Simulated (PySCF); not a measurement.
# C2H5ClOSi: core binding energies at several levels of theory, part 3 of 4

PySCF 2.14.0. Atoms count from 0. Earlier steps stand in the parts before.

## (7) Core holes by ΔSCF: HF, X2C

Job settings and geometry (Å):

```
{"job": {"kind": "xps", "xc": "HF"}, "charge": 0, "multiplicity": 1}
C      1.083449     3.385595     2.390236
C      1.657102     3.264249     1.192431
O      2.965183     3.017262     0.945753
Si     4.114287     2.402320     1.981344
Cl     4.645383     3.782893     3.419983
H      1.647641     3.320383     3.323927
H      0.011259     3.576935     2.451439
H      1.086548     3.365029     0.263442
H      3.577131     1.202581     2.674807
H      5.298796     2.128574     1.138709
```

With the program's defaults for keys left out, this is: delta-SCF UKS HF, pcX-2 on the ionised atom, pcseg-1 elsewhere, spin-free X2C.

The program printed:

```text
ground state, core basis on atom 0 (C), 134 functions
  cycle   1  E = -903.73136572  |g| = 5.34e-01
  cycle   2  E = -903.80216488  |g| = 2.47e-01
  cycle   3  E = -903.81523070  |g| = 6.52e-02
  cycle   4  E = -903.81638404  |g| = 1.78e-02
  cycle   5  E = -903.81648640  |g| = 4.40e-03
  cycle   6  E = -903.81649359  |g| = 1.29e-03
  cycle   7  E = -903.81649474  |g| = 6.02e-04
  cycle   8  E = -903.81649495  |g| = 1.40e-04
  E(ground) = -903.81649495 Eh
hole in C 1s of atom 0
  cycle   1  E = -892.58274195  |g| = 1.49e+00
  cycle   2  E = -892.92172227  |g| = 8.28e-01
  cycle   3  E = -893.14397304  |g| = 1.25e-01
  cycle   4  E = -893.15112202  |g| = 4.48e-02
  cycle   5  E = -893.15236088  |g| = 2.11e-02
  cycle   6  E = -893.15327365  |g| = 1.30e-02
  cycle   7  E = -893.15372609  |g| = 8.19e-03
  cycle   8  E = -893.15402173  |g| = 5.26e-03
  cycle   9  E = -893.15418323  |g| = 1.74e-03
  cycle  10  E = -893.15419973  |g| = 6.53e-04
  cycle  11  E = -893.15420091  |g| = 2.84e-04
  E(ion) = -893.15420091 Eh   <S^2> = 0.8341   hole on atom = 1.000   binding energy = 290.136 eV
ground state, core basis on atom 1 (C), 134 functions
  cycle   1  E = -903.81971635  |g| = 2.94e-02
  cycle   2  E = -903.81981524  |g| = 6.44e-03
  cycle   3  E = -903.81982417  |g| = 3.40e-03
  cycle   4  E = -903.81982680  |g| = 4.53e-04
  E(ground) = -903.81982680 Eh
hole in C 1s of atom 1
  cycle   1  E = -892.50350884  |g| = 1.49e+00
  cycle   2  E = -892.79629710  |g| = 9.01e-01
  cycle   3  E = -893.05824158  |g| = 1.38e-01
  cycle   4  E = -893.06783860  |g| = 3.90e-02
  cycle   5  E = -893.06949342  |g| = 2.53e-02
  cycle   6  E = -893.07152197  |g| = 2.01e-02
  cycle   7  E = -893.07377027  |g| = 1.75e-02
  cycle   8  E = -893.07662933  |g| = 1.18e-02
  cycle   9  E = -893.07797533  |g| = 4.78e-03
  cycle  10  E = -893.07796670  |g| = 2.86e-03
  cycle  11  E = -893.07800396  |g| = 8.19e-04
  cycle  12  E = -893.07800440  |g| = 4.44e-04
  E(ion) = -893.07800440 Eh   <S^2> = 1.1060   hole on atom = 1.000   binding energy = 292.300 eV
ground state, core basis on atom 2 (O), 134 functions
  cycle   1  E = -903.85201325  |g| = 4.07e-02
  cycle   2  E = -903.85218831  |g| = 1.03e-02
  cycle   3  E = -903.85220532  |g| = 5.92e-03
  cycle   4  E = -903.85221129  |g| = 7.77e-04
  cycle   5  E = -903.85221157  |g| = 2.97e-04
  E(ground) = -903.85221157 Eh
hole in O 1s of atom 2
  cycle   1  E = -883.24627538  |g| = 2.21e+00
  cycle   2  E = -883.75796668  |g| = 1.18e+00
  cycle   3  E = -884.06661525  |g| = 1.14e-01
  cycle   4  E = -884.07077421  |g| = 2.81e-02
  cycle   5  E = -884.07121956  |g| = 1.32e-02
  cycle   6  E = -884.07141008  |g| = 5.23e-03
  cycle   7  E = -884.07144202  |g| = 1.72e-03
  cycle   8  E = -884.07144770  |g| = 1.10e-03
  cycle   9  E = -884.07145187  |g| = 1.01e-03
  cycle  10  E = -884.07145645  |g| = 9.97e-04
  cycle  11  E = -884.07146288  |g| = 9.87e-04
  cycle  12  E = -884.07149704  |g| = 9.32e-04
  cycle  13  E = -884.07159139  |g| = 7.60e-04
  cycle  14  E = -884.07158519  |g| = 5.20e-04
  cycle  15  E = -884.07159237  |g| = 8.77e-04
  cycle  16  E = -884.07159150  |g| = 6.14e-04
  cycle  17  E = -884.07160173  |g| = 1.97e-04
  E(ion) = -884.07160173 Eh   <S^2> = 0.8017   hole on atom = 1.000   binding energy = 538.258 eV
ground state, core basis on atom 3 (Si), 145 functions
  cycle   1  E = -903.89341451  |g| = 8.69e-02
  cycle   2  E = -903.89389004  |g| = 3.34e-02
  cycle   3  E = -903.89405926  |g| = 1.19e-02
  cycle   4  E = -903.89408660  |g| = 1.19e-03
  cycle   5  E = -903.89408721  |g| = 4.74e-04
  E(ground) = -903.89408721 Eh
hole in Si 1s of atom 3
  cycle   1  E = -834.87482622  |g| = 4.32e+00
  cycle   2  E = -835.78773719  |g| = 1.03e+00
  cycle   3  E = -835.90621876  |g| = 1.38e-01
  cycle   4  E = -835.91359536  |g| = 4.56e-02
  cycle   5  E = -835.91459752  |g| = 1.04e-02
  cycle   6  E = -835.91467319  |g| = 4.61e-03
  cycle   7  E = -835.91470331  |g| = 1.82e-03
  cycle   8  E = -835.91471148  |g| = 7.01e-04
  cycle   9  E = -835.91471277  |g| = 3.19e-04
  E(ion) = -835.91471277 Eh   <S^2> = 0.7544   hole on atom = 1.000   binding energy = 1849.813 eV
hole in Si 2p of atom 3
  cycle   1  E = -899.59270123  |g| = 1.21e+00
  cycle   2  E = -899.85795879  |g| = 4.31e-01
  cycle   3  E = -899.90366633  |g| = 5.86e-02
  cycle   4  E = -899.90538400  |g| = 2.03e-02
  cycle   5  E = -899.90568426  |g| = 8.34e-03
  cycle   6  E = -899.90575733  |g| = 4.47e-03
  cycle   7  E = -899.90579985  |g| = 1.89e-03
  cycle   8  E = -899.90581013  |g| = 7.60e-04
  cycle   9  E = -899.90581187  |g| = 3.55e-04
  E(ion) = -899.90581187 Eh   <S^2> = 0.7593   hole on atom = 1.002   binding energy = 108.526 eV
  2p3/2 = 108.309 eV   2p1/2 = 108.904 eV
ground state, core basis on atom 4 (Cl), 145 functions
  cycle   1  E = -903.99992621  |g| = 1.15e-01
  cycle   2  E = -904.00013842  |g| = 9.81e-03
  cycle   3  E = -904.00014988  |g| = 2.99e-03
  cycle   4  E = -904.00015180  |g| = 1.07e-03
  cycle   5  E = -904.00015219  |g| = 4.15e-04
  E(ground) = -904.00015219 Eh
hole in Cl 1s of atom 4
  cycle   1  E = -798.79085170  |g| = 5.42e+00
  cycle   2  E = -799.89385463  |g| = 1.14e+00
  cycle   3  E = -800.00452290  |g| = 1.02e-01
  cycle   4  E = -800.00629232  |g| = 1.91e-02
  cycle   5  E = -800.00641617  |g| = 7.47e-03
  cycle   6  E = -800.00644247  |g| = 1.85e-03
  cycle   7  E = -800.00644629  |g| = 6.45e-04
  cycle   8  E = -800.00644691  |g| = 2.03e-04
  E(ion) = -800.00644691 Eh   <S^2> = 0.7526   hole on atom = 1.000   binding energy = 2829.813 eV
hole in Cl 2p of atom 4
  cycle   1  E = -895.97152310  |g| = 1.63e+00
  cycle   2  E = -896.37524625  |g| = 5.50e-01
  cycle   3  E = -896.41886767  |g| = 3.06e-02
  cycle   4  E = -896.41931434  |g| = 1.49e-02
  cycle   5  E = -896.41942910  |g| = 6.50e-03
  cycle   6  E = -896.41946907  |g| = 2.22e-03
  cycle   7  E = -896.41947702  |g| = 7.21e-04
  cycle   8  E = -896.41947785  |g| = 2.96e-04
  E(ion) = -896.41947785 Eh   <S^2> = 0.7581   hole on atom = 1.001   binding energy = 206.281 eV
  2p3/2 = 205.727 eV   2p1/2 = 207.333 eV
```

It took 24 s on 1 thread of Arm Neoverse V2, shared host; peak memory 0.55 GiB.

The holes in one table. −ε is the ground-state orbital energy:

```tsv
hole	stands for	environment	ΔSCF (eV; 2p as the shell's mean)	−ε (eV)	⟨S²⟩
C1s on C0	C0	β carbon of an enol-ether or enamine type C=C	290.14	305.7	0.834
C1s on C1	C1	alkene carbon bearing oxygen	292.30 (doubtful)	307.9	1.106
O1s on O2	O2	oxygen bonded to C, Si	538.26	560.7	0.802
Si1s on Si3	Si3	silicon bonded to Cl, O, 2 H	1849.81	1878.1	0.754
Si2p on Si3	Si3	silicon bonded to Cl, O, 2 H	108.51	117.0	0.759
Cl1s on Cl4	Cl4	chlorine bonded to Si	2829.81	2862.9	0.753
Cl2p on Cl4	Cl4	chlorine bonded to Si	206.26	218.5	0.758
```

Doubtful: the ion did not converge, its hole moved, or its ⟨S²⟩ is well above 0.75. Rows just under that mark are hardly safer.

With the spin-orbit splitting: Si3 2p3/2 108.31, 2p1/2 108.90 eV; Cl4 2p3/2 205.73, 2p1/2 207.33 eV. The table gives each 2p level as the mean over the whole 2p shell (two parts 2p3/2, one part 2p1/2), which differs a little from the single hole in the log.

## (8) Core-electron binding energies: SCAN, X2C

Same as in step 7 but for these lines:

```diff
@@ -1,2 +1,2 @@
-{"job": {"kind": "xps", "xc": "HF"}, "charge": 0, "multiplicity": 1}
+{"job": {"kind": "xps", "basis": "pcX-1"}, "charge": 0, "multiplicity": 1}
 C      1.083449     3.385595     2.390236
```

Method: delta-SCF UKS SCAN, pcX-1 on the ionised atom, pcseg-1 elsewhere, spin-free X2C.

The program printed:

```text
ground state, core basis on atom 0 (C), 113 functions
  cycle   1  E = -905.91014721  |g| = 6.15e-01
  cycle   2  E = -905.77466166  |g| = 1.03e+00
  cycle   3  E = -905.98648571  |g| = 1.63e-01
  cycle   4  E = -905.99121766  |g| = 6.92e-02
  cycle   5  E = -905.99234613  |g| = 2.70e-02
  cycle   6  E = -905.99254415  |g| = 6.36e-03
  cycle   7  E = -905.99255620  |g| = 1.08e-03
  cycle   8  E = -905.99255417  |g| = 3.01e-04
  E(ground) = -906.03560931 Eh
hole in C 1s of atom 0
  cycle   1  E = -894.75387331  |g| = 1.50e+00
  cycle   2  E = -893.99886759  |g| = 1.85e+00
  cycle   3  E = -895.17480096  |g| = 6.00e-01
  cycle   4  E = -895.25381842  |g| = 4.19e-01
  cycle   5  E = -895.32157171  |g| = 7.04e-02
  cycle   6  E = -895.32321305  |g| = 2.92e-02
  cycle   7  E = -895.32367316  |g| = 5.48e-03
  cycle   8  E = -895.32369636  |g| = 2.74e-03
  cycle   9  E = -895.32370409  |g| = 1.38e-03
  cycle  10  E = -895.32370792  |g| = 7.72e-04
  cycle  11  E = -895.32370772  |g| = 2.31e-04
  E(ion) = -895.36608086 Eh   <S^2> = 0.7780   hole on atom = 1.000   binding energy = 290.333 eV
ground state, core basis on atom 1 (C), 113 functions
  cycle   1  E = -905.99172729  |g| = 5.25e-02
  cycle   2  E = -905.98908849  |g| = 1.10e-01
  cycle   3  E = -905.99234357  |g| = 1.20e-02
  cycle   4  E = -905.99236776  |g| = 7.22e-03
  cycle   5  E = -905.99237795  |g| = 7.99e-04
  cycle   6  E = -905.99237751  |g| = 2.28e-04
  E(ground) = -906.03548852 Eh
hole in C 1s of atom 1
  cycle   1  E = -894.67717979  |g| = 1.50e+00
  cycle   2  E = -891.07673792  |g| = 2.71e+00
  cycle   3  E = -894.90987666  |g| = 7.02e-01
  cycle   4  E = -895.15297872  |g| = 4.51e-01
  cycle   5  E = -895.23038902  |g| = 1.55e-01
  cycle   6  E = -895.23999093  |g| = 3.31e-02
  cycle   7  E = -895.24041954  |g| = 2.32e-02
  cycle   8  E = -895.24073021  |g| = 1.05e-02
  cycle   9  E = -895.24089381  |g| = 6.71e-03
  cycle  10  E = -895.24099599  |g| = 4.65e-03
  cycle  11  E = -895.24107445  |g| = 3.02e-03
  cycle  12  E = -895.24109533  |g| = 7.86e-04
  cycle  13  E = -895.24109689  |g| = 3.91e-04
  E(ion) = -895.28285546 Eh   <S^2> = 0.8391   hole on atom = 1.000   binding energy = 292.594 eV
ground state, core basis on atom 2 (O), 113 functions
  cycle   1  E = -905.99517932  |g| = 3.96e-02
  cycle   2  E = -905.99423787  |g| = 6.79e-02
  cycle   3  E = -905.99542978  |g| = 1.49e-02
  cycle   4  E = -905.99547451  |g| = 7.57e-03
  cycle   5  E = -905.99548475  |g| = 1.68e-03
  cycle   6  E = -905.99548416  |g| = 1.88e-04
  E(ground) = -906.03561571 Eh
hole in O 1s of atom 2
  cycle   1  E = -885.35817881  |g| = 2.23e+00
  cycle   2  E = -884.51970053  |g| = 2.36e+00
  cycle   3  E = -885.93939097  |g| = 6.85e-01
  cycle   4  E = -886.02229327  |g| = 5.25e-01
  cycle   5  E = -886.17925311  |g| = 8.61e-02
  cycle   6  E = -886.18199165  |g| = 3.43e-02
  cycle   7  E = -886.18268851  |g| = 8.22e-03
  cycle   8  E = -886.18273011  |g| = 3.49e-03
  cycle   9  E = -886.18273952  |g| = 1.19e-03
  cycle  10  E = -886.18274319  |g| = 9.00e-04
  cycle  11  E = -886.18274713  |g| = 7.55e-04
  cycle  12  E = -886.18275472  |g| = 4.69e-04
  E(ion) = -886.22288152 Eh   <S^2> = 0.7632   hole on atom = 1.000   binding energy = 539.132 eV
ground state, core basis on atom 3 (Si), 125 functions
  cycle   1  E = -906.09102054  |g| = 1.84e-01
  cycle   2  E = -906.09102398  |g| = 4.45e-02
  cycle   3  E = -906.09077304  |g| = 4.94e-02
  cycle   4  E = -906.09115242  |g| = 1.71e-02
  cycle   5  E = -906.09121046  |g| = 4.28e-03
  cycle   6  E = -906.09121635  |g| = 4.22e-04
  E(ground) = -906.09225943 Eh
hole in Si 1s of atom 3
  cycle   1  E = -837.09291796  |g| = 4.35e+00
  cycle   2  E = -836.25628325  |g| = 2.45e+00
  cycle   3  E = -835.25765614  |g| = 1.85e+00
  cycle   4  E = -838.05846116  |g| = 3.72e-01
  cycle   5  E = -838.10943211  |g| = 2.40e-01
  cycle   6  E = -838.13291843  |g| = 1.37e-01
  cycle   7  E = -838.14254676  |g| = 4.32e-02
  cycle   8  E = -838.14335428  |g| = 1.11e-02
  cycle   9  E = -838.14342755  |g| = 2.57e-03
  cycle  10  E = -838.14343213  |g| = 8.48e-04
  cycle  11  E = -838.14343201  |g| = 4.88e-04
  E(ion) = -838.15080251 Eh   <S^2> = 0.7523   hole on atom = 1.000   binding energy = 1848.781 eV
hole in Si 2p of atom 3
  cycle   1  E = -901.75644346  |g| = 1.23e+00
  cycle   2  E = -901.27189052  |g| = 1.34e+00
  cycle   3  E = -901.95775667  |g| = 4.33e-01
  cycle   4  E = -902.07062525  |g| = 1.01e-01
  cycle   5  E = -902.07418670  |g| = 5.87e-02
  cycle   6  E = -902.07567125  |g| = 2.31e-02
  cycle   7  E = -902.07594783  |g| = 9.73e-03
  cycle   8  E = -902.07598392  |g| = 3.63e-03
  cycle   9  E = -902.07598868  |g| = 9.35e-04
  cycle  10  E = -902.07598966  |g| = 2.89e-04
  E(ion) = -902.08594249 Eh   <S^2> = 0.7519   hole on atom = 1.003   binding energy = 109.017 eV
  2p3/2 = 108.865 eV   2p1/2 = 109.492 eV
ground state, core basis on atom 4 (Cl), 125 functions
  cycle   1  E = -906.17260957  |g| = 3.13e-01
  cycle   2  E = -906.17258557  |g| = 4.73e-02
  cycle   3  E = -906.17233709  |g| = 5.67e-02
  cycle   4  E = -906.17318723  |g| = 6.32e-03
  cycle   5  E = -906.17319217  |g| = 3.04e-03
  cycle   6  E = -906.17319445  |g| = 9.95e-04
  cycle   7  E = -906.17319375  |g| = 2.29e-04
  E(ground) = -906.19997563 Eh
hole in Cl 1s of atom 4
  cycle   1  E = -800.96756893  |g| = 5.47e+00
  cycle   2  E = -801.23007226  |g| = 2.18e+00
  cycle   3  E = -801.80268996  |g| = 9.02e-01
  cycle   4  E = -802.16436559  |g| = 3.34e-01
  cycle   5  E = -802.18856207  |g| = 2.23e-01
  cycle   6  E = -802.20629913  |g| = 6.46e-02
  cycle   7  E = -802.20777406  |g| = 3.58e-02
  cycle   8  E = -802.20844651  |g| = 1.07e-02
  cycle   9  E = -802.20850646  |g| = 1.24e-03
  cycle  10  E = -802.20850865  |g| = 2.98e-04
  E(ion) = -802.24361200 Eh   <S^2> = 0.7521   hole on atom = 1.000   binding energy = 2828.797 eV
hole in Cl 2p of atom 4
  cycle   1  E = -898.10207851  |g| = 1.70e+00
  cycle   2  E = -898.01417138  |g| = 1.27e+00
  cycle   3  E = -898.46774553  |g| = 4.15e-01
  cycle   4  E = -898.54633196  |g| = 1.90e-01
  cycle   5  E = -898.55527497  |g| = 1.04e-01
  cycle   6  E = -898.55998114  |g| = 3.16e-02
  cycle   7  E = -898.56046862  |g| = 1.14e-02
  cycle   8  E = -898.56053592  |g| = 2.03e-03
  cycle   9  E = -898.56053917  |g| = 3.66e-04
  E(ion) = -898.59687848 Eh   <S^2> = 0.7517   hole on atom = 1.001   binding energy = 206.891 eV
  2p3/2 = 206.293 eV   2p1/2 = 207.935 eV
```

Wall time 25 s (1 thread of Arm Neoverse V2, shared host); peak memory 0.55 GiB.

Binding energies by hole, beside the orbital energy of the ground state; the difference holds orbital relaxation and, for a density functional, its self-interaction error:

```tsv
hole	stands for	environment	ΔSCF (eV; 2p as the shell's mean)	−ε (eV)	⟨S²⟩
C1s on C0	C0	β carbon of an enol-ether or enamine type C=C	290.33	273.4	0.778
C1s on C1	C1	alkene carbon bearing oxygen	292.59	275.5	0.839
O1s on O2	O2	oxygen bonded to C, Si	539.13	517.5	0.763
Si1s on Si3	Si3	silicon bonded to Cl, O, 2 H	1848.78	1795.3	0.752
Si2p on Si3	Si3	silicon bonded to Cl, O, 2 H	109.07	98.1	0.752
Cl1s on Cl4	Cl4	chlorine bonded to Si	2828.80	2763.8	0.752
Cl2p on Cl4	Cl4	chlorine bonded to Si	206.84	193.6	0.752
```

With the spin-orbit splitting: Si3 2p3/2 108.86, 2p1/2 109.49 eV; Cl4 2p3/2 206.29, 2p1/2 207.94 eV. The table gives each 2p level as the mean over the whole 2p shell (two parts 2p3/2, one part 2p1/2), which differs a little from the single hole in the log.

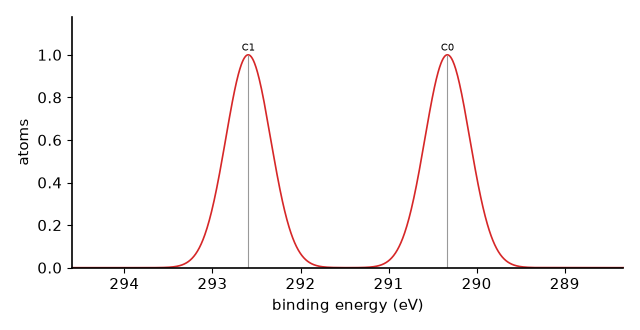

The C1s photoelectron lines, weighted by the number of atoms. Lines are broadened to a width of 0.60 eV (Gaussian).

(Part 3 of 4 ends here.)
